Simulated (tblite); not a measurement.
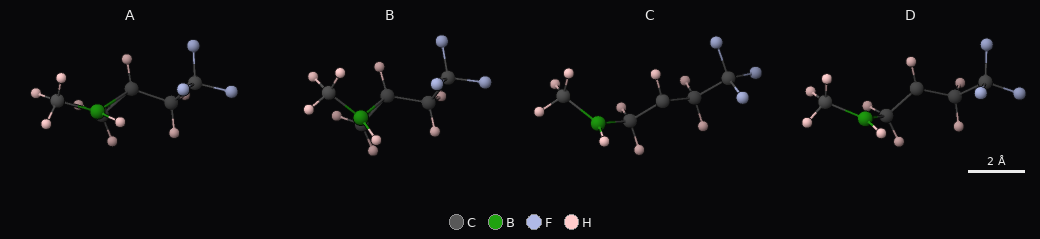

4 geometries from one relaxation of C5H9BF3 (multiplicity 2), in shuffled order. The picture is a ball-and-stick view, seen at a tilt.

Method: GFN2-xTB geometry optimisation, gas phase in tblite 0.8.0. 

Order the frames from highest to lowest energy.

C, D, A, B. They are steps 0, 66, 98, 149, at +29.7 kcal/mol, +14.0 kcal/mol, +9.66 kcal/mol relative to the last. The largest move after the best rigid fit is that of an F atom, 1.84 Å. Largest moves by element: F 1.84 Å, H 1.71 Å, C 1.13 Å, B 0.85 Å. Near-neighbour distances that change, for instance: B–C 2.480 → 1.731 Å, B–C 1.577 → 1.674 Å, C–C 1.519 → 1.440 Å, C–F 1.398 → 1.343 Å. Among the angles between lasting bonds that change: B–C–C 106.4° → 67.0°, C–C–H 106.4° → 118.5°, C–C–C 109.3° → 121.2°. Over 149 geometry steps the energy falls by 29.7 kcal/mol.

Run time: the GFN2-xTB geometry optimisation behind this (18 atoms in its input) took 1.6 s of wall time on one thread of Arm Neoverse N1, with a peak memory of 0.18 GiB. The host was shared, so the time is rough.
